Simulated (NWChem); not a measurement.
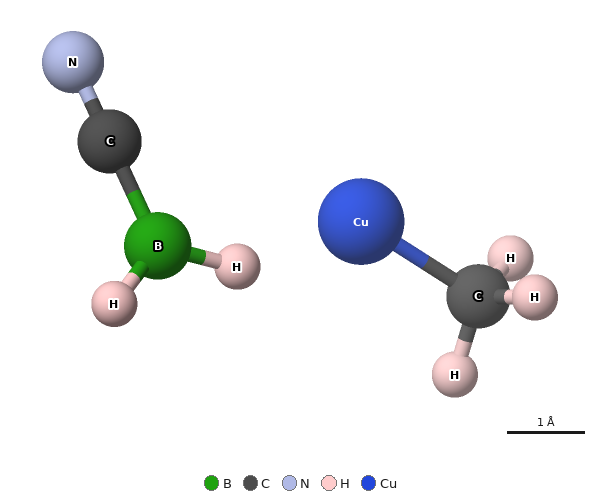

Fig. 1: The structure as given in the input (ball-and-stick view, seen at a tilt). Sticks mark near contacts.

Single-point calculation of C2H5BCuN

System: C2H5BCuN.
Method: B3LYP/STO-3G, RKS, dispersion D3(0) (NWChem 7.3.0).

The run did not end well.

### Input
```
start c2h5bcun
title "C2H5BCuN B3LYP"
memory 2200 mb
charge 0

geometry units au noautosym nocenter noautoz
  B  -0.43304964  0.86175291 -0.63048822
  C   0.64768473 -1.28875542  0.94289775
  N   1.46744792 -2.91940010  2.13625979
  H  -1.42534483  0.38195144 -2.58767757
  H  -0.25673819  2.96445117  0.13900825
  C  -3.80494465 -2.29503458 -8.89078347
  Cu -2.22794931 -2.67277194 -5.68584576
  H  -5.81323220 -1.92495062 -8.60125853
  H  -3.54920802 -4.03738097 -9.96428019
  H  -2.92480471 -0.71356058 -9.87969605
end

basis spherical bse
  * library STO-3G
end

dft
  xc b3lyp
  mult 1
  disp vdw 3
  grid fine
  convergence energy 1e-08
  iterations 100
  mulliken
  print low
end

task dft
```

Command:
```bash
nwchem c2h5bcun.nw > c2h5bcun.out
```

### Output
```
Northwest Computational Chemistry Package (NWChem) 7.3.0
             --------------------------------------------------------

           Job information
           ---------------

    nwchem branch   = 7.3.0
    use scalapack   = T
    input           = c2h5bcun.nw
    prefix          = c2h5bcun.
    data base       = ./c2h5bcun.db
    status          = startup
    nproc           =        1

           Memory information
           ------------------

    heap     =     72089594 doubles =      550.0 Mbytes
    stack    =     72089599 doubles =      550.0 Mbytes
    global   =    144179200 doubles =     1100.0 Mbytes (distinct from heap & stack)
    total    =    288358393 doubles =     2200.0 Mbytes
    verify   = yes
    hardfail = no

           Directory information
           ---------------------

  0 permanent = .
  0 scratch   = .

                                NWChem Input Module
                                -------------------

                                  C2H5BCuN B3LYP
                                  --------------

                             Geometry "geometry" -> ""
                             -------------------------

 Output coordinates in a.u. (scale by  1.000000000 to convert to a.u.)

  No.       Tag          Charge          X              Y              Z
 ---- ---------------- ---------- -------------- -------------- --------------
    1 B                    5.0000    -0.43304964     0.86175291    -0.63048822
    2 C                    6.0000     0.64768473    -1.28875542     0.94289775
    3 N                    7.0000     1.46744792    -2.91940010     2.13625979
    4 H                    1.0000    -1.42534483     0.38195144    -2.58767757
    5 H                    1.0000    -0.25673819     2.96445117     0.13900825
    6 C                    6.0000    -3.80494465    -2.29503458    -8.89078347
    7 Cu                  29.0000    -2.22794931    -2.67277194    -5.68584576
    8 H                    1.0000    -5.81323220    -1.92495062    -8.60125853
    9 H                    1.0000    -3.54920802    -4.03738097    -9.96428019
   10 H                    1.0000    -2.92480471    -0.71356058    -9.87969605

      Atomic Mass
      -----------

      B                 11.009310
      C                 12.000000
      N                 14.003070
      H                  1.007825
      Cu                62.929800

 Effective nuclear repulsion energy (a.u.)     219.1072732294

            Nuclear Dipole moment (a.u.)
            ----------------------------
        X                 Y               Z
 ---------------- ---------------- ----------------
   -89.4165302200  -118.4696519700  -231.6693680200

            XYZ format geometry
            -------------------
    10
 geometry
 B                    -0.22916002     0.45602003    -0.33364002
 C                     0.34274002    -0.68198005     0.49896004
 N                     0.77654005    -1.54488011     1.13046008
 H                    -0.75426006     0.20212001    -1.36934010
 H                    -0.13586001     1.56872011     0.07356000
 C                    -2.01349014    -1.21448009    -4.70480034
 Cu                   -1.17898009    -1.41437010    -3.00882022
 H                    -3.07623022    -1.01864007    -4.55159033
 H                    -1.87816014    -2.13649015    -5.27287038
 H                    -1.54774011    -0.37760002    -5.22811038

 ==============================================================================
                                internuclear distances
 ------------------------------------------------------------------------------
       center one      |      center two      | atomic units |       a.u.
 ------------------------------------------------------------------------------
    2 C                |   1 B                |     2.87545  |     2.87545
    3 N                |   2 C                |     2.18063  |     2.18063
    4 H                |   1 B                |     2.24621  |     2.24621
    5 H                |   1 B                |     2.24601  |     2.24601
    7 Cu               |   6 C                |     3.59183  |     3.59183
    8 H                |   6 C                |     2.06252  |     2.06252
    9 H                |   6 C                |     2.06242  |     2.06242
   10 H                |   6 C                |     2.06244  |     2.06244
 ------------------------------------------------------------------------------
                         number of included internuclear distances:          8
 ==============================================================================

 ==============================================================================
                                 internuclear angles
 ------------------------------------------------------------------------------
        center 1       |       center 2       |       center 3       |  degrees
 ------------------------------------------------------------------------------
    2 C                |   1 B                |   4 H                |   118.89
    2 C                |   1 B                |   5 H                |   118.89
    4 H                |   1 B                |   5 H                |   122.22
    1 B                |   2 C                |   3 N                |   179.99
    7 Cu               |   6 C                |   8 H                |   108.73
    7 Cu               |   6 C                |   9 H                |   108.73
    7 Cu               |   6 C                |  10 H                |   108.73
    8 H                |   6 C                |   9 H                |   110.21
    8 H                |   6 C                |  10 H                |   110.20
    9 H                |   6 C                |  10 H                |   110.20
 ------------------------------------------------------------------------------
                            number of included internuclear angles:         10
 ==============================================================================

 Summary of "ao basis" -> "" (spherical)
 ------------------------------------------------------------------------------
       Tag                 Description            Shells   Functions and Types
 ---------------- ------------------------------  ------  ---------------------
 *                           STO-3G                   on all atoms

                                 NWChem DFT Module
                                 -----------------

                                  C2H5BCuN B3LYP

                      Basis "ao basis" -> "ao basis" (spherical)
                      -----
  [basis functions not shown]

 Summary of "ao basis" -> "ao basis" (spherical)
 ------------------------------------------------------------------------------
       Tag                 Description            Shells   Functions and Types
 ---------------- ------------------------------  ------  ---------------------
 B                           STO-3G                  3        5   2s1p
 C                           STO-3G                  3        5   2s1p
 N                           STO-3G                  3        5   2s1p
 H                           STO-3G                  1        1   1s
 Cu                          STO-3G                  8       18   4s3p1d

  Caching 1-el integrals
   Time after variat. SCF:      0.2

     ---------------------------------------------
      Total Density - Mulliken Population Analysis
     ---------------------------------------------

    Atom       Charge   Shell Charges
 -----------   ------   -------------------------------------------------------
    1 B    5     5.84   1.99  1.15  2.70
    2 C    6     7.15   2.00  1.27  3.88
    3 N    7     8.79   2.00  1.79  5.01
    4 H    1     1.13   1.13
    5 H    1     1.19   1.19
    6 C    6     6.76   1.99  1.43  3.33
    7 Cu  29    24.25   2.00  2.00  6.00  2.00  5.97  1.87  4.35  0.06
    8 H    1     0.96   0.96
    9 H    1     0.96   0.96
   10 H    1     0.96   0.96
   Time prior to 1st pass:      0.2

           Memory utilization after 1st SCF pass:
           Heap Space remaining (MW):       35.42            35423162
          Stack Space remaining (MW):       72.09            72089124

   convergence    iter        energy       DeltaE   RMS-Dens  Diis-err    time
 ---------------- ----- ----------------- --------- --------- ---------  ------
 d= 0,ls=0.0,diis     1  -1751.8854783055 -1.97D+03  2.86D-01  1.93D+01     1.4
 d= 0,ls=0.0,diis     2  -1732.0199486556  1.99D+01  5.07D-01  9.66D+00     2.1
 d= 0,ls=0.5,diis     3  -1719.2034644912  1.28D+01  5.91D-02  3.17D+01     2.8
 d= 0,ls=0.5,diis     4  -1722.6206461914 -3.42D+00  2.92D-02  4.91D+01     3.5
 d= 0,ls=0.5,diis     5  -1724.9396987275 -2.32D+00  2.72D-01  5.32D+01     4.2
 d= 0,ls=0.5,diis     6  -1751.1040282390 -2.62D+01  2.69D-01  1.59D+01     5.0
 d= 0,ls=0.5,diis     7  -1774.7105338924 -2.36D+01  4.76D-02  7.42D+00     5.7
 d= 0,ls=0.5,diis     8  -1776.0403026983 -1.33D+00  2.76D-02  5.58D+00     6.4
 d= 0,ls=0.5,diis     9  -1776.3015967612 -2.61D-01  1.63D-02  4.40D+00     7.2
 d= 0,ls=0.5,diis    10  -1776.4063266467 -1.05D-01  9.00D-03  4.08D+00     7.9
 d= 0,ls=0.5,diis    11  -1776.4596351559 -5.33D-02  1.75D-01  3.98D+00     8.7
 d= 0,ls=0.5,diis    12  -1759.5668071768  1.69D+01  1.34D-01  7.58D+01     9.4
 d= 0,ls=0.5,diis    13  -1765.0254091915 -5.46D+00  1.06D-01  1.27D+01    10.2
 d= 0,ls=0.5,diis    14  -1770.3209122799 -5.30D+00  3.29D-02  5.36D+01    10.9
 d= 0,ls=0.5,diis    15  -1767.1633148199  3.16D+00  5.90D-02  6.94D+01    11.7
 d= 0,ls=0.5,diis    16  -1760.3401626753  6.82D+00  1.52D-01  9.44D+01    12.4
 d= 0,ls=0.5,diis    17  -1752.6959151383  7.64D+00  2.50D-02  4.20D+01    13.1
 d= 0,ls=0.5,diis    18  -1752.0140846707  6.82D-01  1.27D-02  3.03D+01    13.9
 d= 0,ls=0.5,diis    19  -1752.4950652923 -4.81D-01  5.52D-02  3.83D+01    14.6
 d= 0,ls=0.5,diis    20  -1761.6084686536 -9.11D+00  5.94D-02  1.14D+02    15.3
 d= 0,ls=0.5,diis    21  -1771.6087487281 -1.00D+01  1.01D-01  5.34D+01    16.1
 d= 0,ls=0.5,diis    22  -1769.7409952973  1.87D+00  1.76D-02  2.87D+01    16.8
 d= 0,ls=0.5,diis    23  -1770.1377857580 -3.97D-01  2.19D-01  2.59D+01    17.5
 d= 0,ls=0.5,diis    24  -1754.6829666074  1.55D+01  1.85D-01  1.98D+01    18.3
 d= 0,ls=0.5,diis    25  -1773.4424960125 -1.88D+01  2.52D-02  9.51D+00    19.0
 d= 0,ls=0.5,diis    26  -1774.5526755006 -1.11D+00  1.50D-01  4.26D+00    19.7
 d= 0,ls=0.5,diis    27  -1754.6744422967  1.99D+01  1.81D-02  3.17D+01    20.4
 d= 0,ls=0.5,diis    28  -1754.0301328500  6.44D-01  8.48D-03  4.30D+01    21.2
 d= 0,ls=0.5,diis    29  -1754.1457898555 -1.16D-01  9.00D-03  4.43D+01    21.9
 d= 0,ls=0.5,diis    30  -1753.8977069467  2.48D-01  9.56D-03  5.12D+01    22.6
 d= 0,ls=0.5,diis    31  -1753.5186806371  3.79D-01  9.41D-03  5.95D+01    23.3
 d= 0,ls=0.5,diis    32  -1753.1824797208  3.36D-01  1.01D-02  6.73D+01    24.1
 d= 0,ls=0.5,diis    33  -1752.9014590671  2.81D-01  1.04D-02  7.50D+01    24.8
  Resetting Diis
 d= 0,ls=0.5,diis    34  -1752.8960094589  5.45D-03  1.46D-02  7.96D+01    25.5
 d= 0,ls=0.5,diis    35  -1753.0128726332 -1.17D-01  2.89D-01  8.90D+01    26.4
 d= 0,ls=0.5,diis    36  -1732.0875190243  2.09D+01  5.14D-01  1.14D+01    27.3
 d= 0,ls=0.5,diis    37  -1697.3054683526  3.48D+01  2.38D-02  3.30D+01    28.1
 d= 0,ls=0.5,diis    38  -1698.6247731667 -1.32D+00  4.16D-02  2.94D+01    29.0
 d= 0,ls=0.5,diis    39  -1701.3983032398 -2.77D+00  1.01D-01  8.30D+01    29.8
 d= 0,ls=0.5,diis    40  -1716.4953913623 -1.51D+01  2.67D-01  1.35D+02    30.7
 d= 0,ls=0.5,diis    41  -1754.0509083957 -3.76D+01  2.64D-01  2.46D+01    31.5
 d= 0,ls=0.5,diis    42  -1767.4259909790 -1.34D+01  3.64D-02  1.61D+01    32.4
 d= 0,ls=0.5,diis    43  -1770.5303130100 -3.10D+00  3.77D-02  2.36D+01    33.2
 d= 0,ls=0.5,diis    44  -1773.7927008148 -3.26D+00  3.19D-02  1.35D+01    34.1
 d= 0,ls=0.5,diis    45  -1775.6225636409 -1.83D+00  2.65D-02  7.53D+00    34.9
 d= 0,ls=0.5,diis    46  -1776.5558785188 -9.33D-01  2.70D-01  4.37D+00    35.8
 d= 0,ls=0.5,diis    47  -1735.9272188174  4.06D+01  1.15D-02  2.91D+01    36.6
 d= 0,ls=0.5,diis    48  -1735.6413358450  2.86D-01  1.97D-01  3.08D+01    37.5
 d= 0,ls=0.5,diis    49  -1761.9468473149 -2.63D+01  4.23D-02  2.03D+01    38.6
 d= 0,ls=0.5,diis    50  -1763.5768191152 -1.63D+00  1.16D-01  1.52D+01    39.5
 d= 0,ls=0.5,diis    51  -1772.2985855906 -8.72D+00  2.69D-02  1.50D+01    40.3
 d= 0,ls=0.5,diis    52  -1772.8429166270 -5.44D-01  2.49D-02  9.65D+00    41.2
 d= 0,ls=0.5,diis    53  -1773.2174804969 -3.75D-01  3.14D-02  6.79D+00    42.0
 d= 0,ls=0.5,diis    54  -1773.4528533024 -2.35D-01  7.60D-02  1.18D+01    42.9
 d= 0,ls=0.5,diis    55  -1777.1130092299 -3.66D+00  3.51D-02  4.33D+00    43.8
 d= 0,ls=0.5,diis    56  -1776.9223400315  1.91D-01  2.61D-02  6.97D+00    44.6
 d= 0,ls=0.5,diis    57  -1776.2017887715  7.21D-01  1.42D-02  8.09D+00    45.5
 d= 0,ls=0.5,diis    58  -1775.9372374425  2.65D-01  1.56D-02  6.96D+00    46.3
 d= 0,ls=0.5,diis    59  -1776.3291913666 -3.92D-01  1.17D-02  4.72D+00    47.2
 d= 0,ls=0.5,diis    60  -1776.5900246913 -2.61D-01  1.46D-02  3.96D+00    48.0
 d= 0,ls=0.5,diis    61  -1776.6054452461 -1.54D-02  7.05D-03  3.31D+00    48.9
 d= 0,ls=0.5,diis    62  -1776.6176021105 -1.22D-02  6.05D-03  3.18D+00    49.7
 d= 0,ls=0.5,diis    63  -1776.7181543922 -1.01D-01  9.55D-03  3.34D+00    50.6
 d= 0,ls=0.5,diis    64  -1776.9363249114 -2.18D-01  4.07D-02  3.60D+00    51.4
 d= 0,ls=0.5,diis    65  -1777.9179639662 -9.82D-01  2.82D-02  1.37D+00    52.3
 d= 0,ls=0.5,diis    66  -1778.1738080455 -2.56D-01  2.11D-02  3.52D-01    53.1
 d= 0,ls=0.5,diis    67  -1777.9458590134  2.28D-01  1.92D-02  2.26D+00    54.0
 d= 0,ls=0.5,diis    68  -1777.3132103462  6.33D-01  1.75D-02  7.40D+00    54.8
 d= 0,ls=0.5,diis    69  -1776.3708779398  9.42D-01  1.04D-02  1.48D+01    55.7
 d= 0,ls=0.5,diis    70  -1775.7468876910  6.24D-01  6.47D-03  1.88D+01    56.5
 d= 0,ls=0.5,diis    71  -1775.4938626045  2.53D-01  5.83D-03  1.99D+01    57.4
 d= 0,ls=0.5,diis    72  -1775.1362342804  3.58D-01  4.36D-03  2.17D+01    58.2
 d= 0,ls=0.5,diis    73  -1775.2118956768 -7.57D-02  2.95D-03  2.08D+01    59.1
 d= 0,ls=0.5,diis    74  -1775.2651128977 -5.32D-02  8.45D-03  2.03D+01    59.9
 d= 0,ls=0.5,diis    75  -1775.8740657766 -6.09D-01  1.23D-02  1.65D+01    60.8
 d= 0,ls=0.5,diis    76  -1776.6769762685 -8.03D-01  1.20D-02  1.12D+01    61.7
 d= 0,ls=0.5,diis    77  -1777.3255982729 -6.49D-01  2.08D-02  6.59D+00    62.5
 d= 0,ls=0.5,diis    78  -1778.0494360191 -7.24D-01  1.10D-02  1.17D+00    63.4
 d= 0,ls=0.5,diis    79  -1778.1981191417 -1.49D-01  5.61D-03  1.97D-01    64.2
 d= 0,ls=0.5,diis    80  -1778.2290336385 -3.09D-02  3.42D-03  3.83D-02    65.1
 d= 0,ls=0.5,diis    81  -1778.2372444934 -8.21D-03  2.83D-03  1.29D-02    65.9
 d= 0,ls=0.5,diis    82  -1778.2413619409 -4.12D-03  2.48D-03  5.79D-03    66.8
 d= 0,ls=0.5,diis    83  -1778.2440313900 -2.67D-03  2.29D-03  3.09D-03    67.6
 d= 0,ls=0.5,diis    84  -1778.2459190305 -1.89D-03  2.21D-03  2.39D-03    68.5
 d= 0,ls=0.5,diis    85  -1778.2475436212 -1.62D-03  1.85D-03  1.49D-03    69.3
 d= 0,ls=0.5,diis    86  -1778.2487061336 -1.16D-03  2.26D-03  1.02D-03    70.2
 d= 0,ls=0.5,diis    87  -1778.2497760451 -1.07D-03  2.00D-03  1.22D-03    71.0
 d= 0,ls=0.5,diis    88  -1778.2506076876 -8.32D-04  1.59D-03  1.15D-03    71.9
 d= 0,ls=0.5,diis    89  -1778.2511906982 -5.83D-04  1.33D-03  9.98D-04    72.8
 d= 0,ls=0.5,diis    90  -1778.2516460418 -4.55D-04  1.23D-03  7.31D-04    73.6
 d= 0,ls=0.5,diis    91  -1778.2520086857 -3.63D-04  1.16D-03  5.56D-04    74.5
```

### Outcome

- outcome: stopped at the time limit
- hardware: 1 thread of Intel Xeon @ 2.50GHz (Skylake/Cascade Lake), 16 GiB of memory available, shared host
- wall time: 75 s
- peak memory: 0.12 GiB

### Diagnosis

The run was cut off by its time limit, so the output is incomplete.
